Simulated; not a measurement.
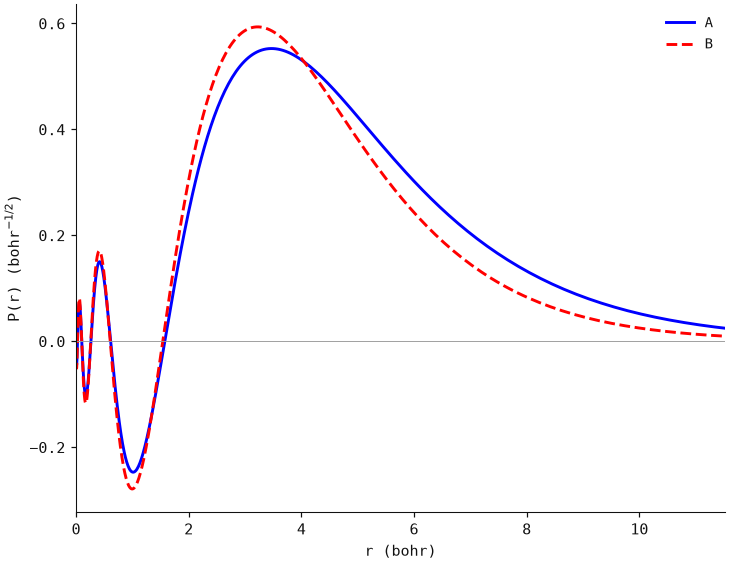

Two nuclei with the same 66 electrons, [Xe] 4f10 6s2 (open shells shared over both j by 2j + 1), were computed: Dy; Z = 66.5 with 66 electrons. Level of theory: Dirac Kohn-Sham, PBE, spin-unpolarised, spherical densities, point nucleus. Computed with the in-house radial solver.

The plot shows P(r) = r R(r) of the 6s orbital in both runs (large components where relativistic).

Which curve belongs to which run?

A is Dy (⟨r⟩ = 4.11 bohr, eigenvalue −3.75 eV); B is Z = 66.5 with 66 electrons (⟨r⟩ = 3.72 bohr, eigenvalue −6.92 eV). The larger nuclear charge pulls the orbital in.

Of two timed runs behind this, the shorter took 0.21 s of wall time and the longer 0.22 s, on one thread (processor not recorded).
